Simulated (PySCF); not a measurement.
# CH$_{5}$ClSi$_{2}$ (SMILES [SiH3]C[Si]Cl) (triplet): what the fields show

Input file:

```
{"job": {"kind": "epr"}, "charge": 0, "multiplicity": 3}
Si    -1.850003     0.771400     0.607509
C     -0.803769    -0.526463    -0.291187
Si     1.056201    -0.240687    -0.069473
Cl    -0.907551     2.580853     1.036717
H     -1.050357    -0.544775    -1.366061
H     -1.053869    -1.514859     0.129589
H      1.395573    -0.178955     1.381741
H      1.475720     1.020587    -0.743379
H      1.782388    -1.389742    -0.694479
```

Command:

```sh
OMP_NUM_THREADS=1 python cluster_run.py task.json out
```

Geometry: PBE0-D3(BJ)/def2-SVP.

Level of theory: UKS B3LYP, IGLO-III on C Cl Si, pcH-1 on H, non-relativistic, mean-field spin-orbit, GIAO (PySCF 2.14.0, density-fitted response routines).

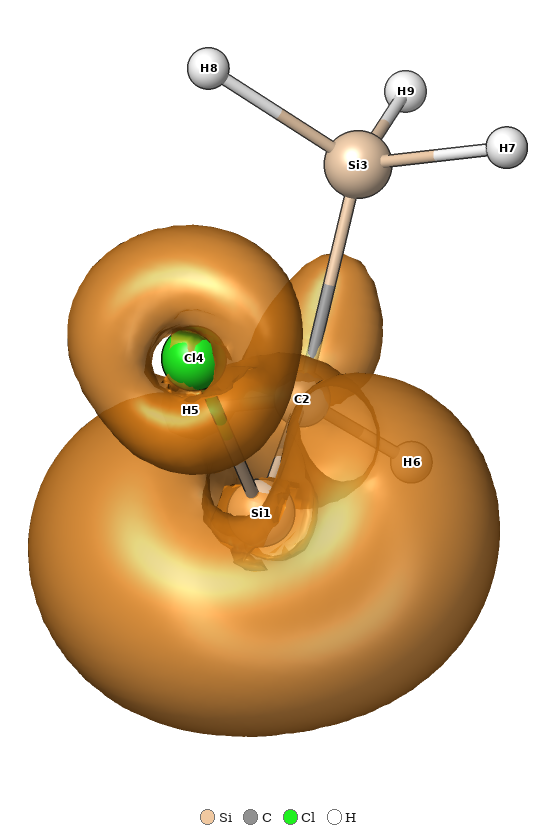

Figure 1. Isosurfaces of the spin density at +0.03 (orange) and −0.03 e/Å³ (purple), seen at an oblique angle.

Where is the unpaired spin?

The unpaired spin (2 electrons) lies mostly on Si1 (about 1.5), Cl4 (about 0.2) and C2 (about 0.2), in electrons by Hirshfeld's partition. Only one sign reaches the isovalue.

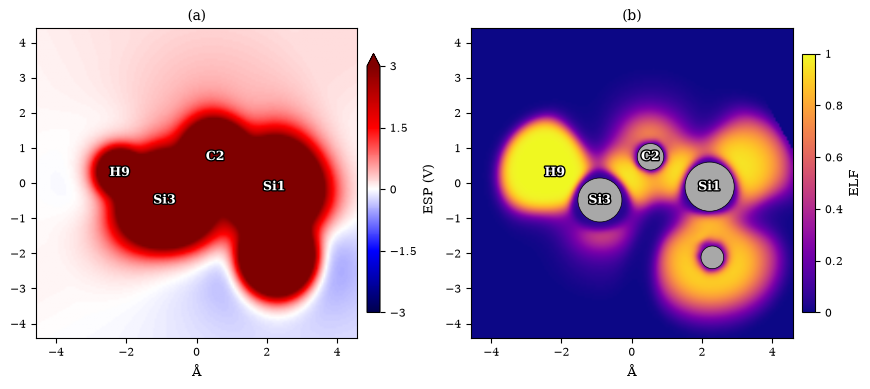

Figure 2. (a) molecular electrostatic potential; (b) ELF on the plane of atoms C2, Si3 and H9. Grey discs cover the atomic cores in the ELF map.

What do the fields say about this system?

Atoms in the plane: Si, C and H.
C–Si (1.89 Å): the ELF peaks at about 0.95 between the atoms (localised, covalent bonding).
Si–H (1.50 Å): the ELF climbs to about 1 towards the hydrogen, as it does in any bond to H.
The ELF also peaks beside Cl4 and Si1, away from the bonds: non-bonding electrons, paired or unpaired.
In this plane, outside the dense part of the molecule, the potential is most negative (−0.5 V) near Cl4, which lies off the plane.

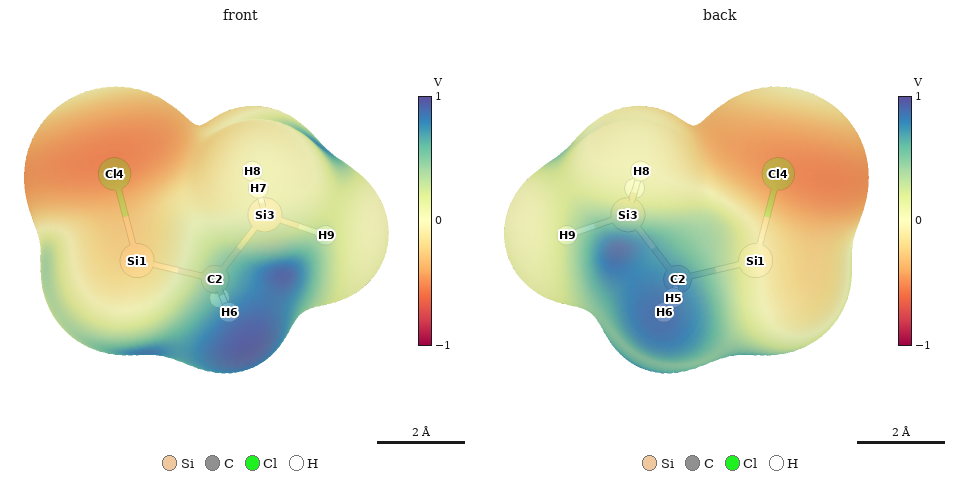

Figure 3. The molecular electrostatic potential painted on the density surface at 0.001 e/bohr³, seen from the front and from behind; red is negative and blue positive.

Which sites attract a positive test charge, and which a negative one?

A positive charge is drawn to the negative regions and a negative charge to the positive ones. The most negative region (about −0.5 V, or −12 kcal/mol for a unit charge) lies over Cl4, the most positive (about +1.0 V, or +23 kcal/mol for a unit charge) over Si3 and H6.

The PySCF run behind this (9 atoms in its input) took 43 s of wall time on one thread of Arm Neoverse V1, with a peak memory of 0.79 GiB. The host was shared with other jobs, which can slow a run.
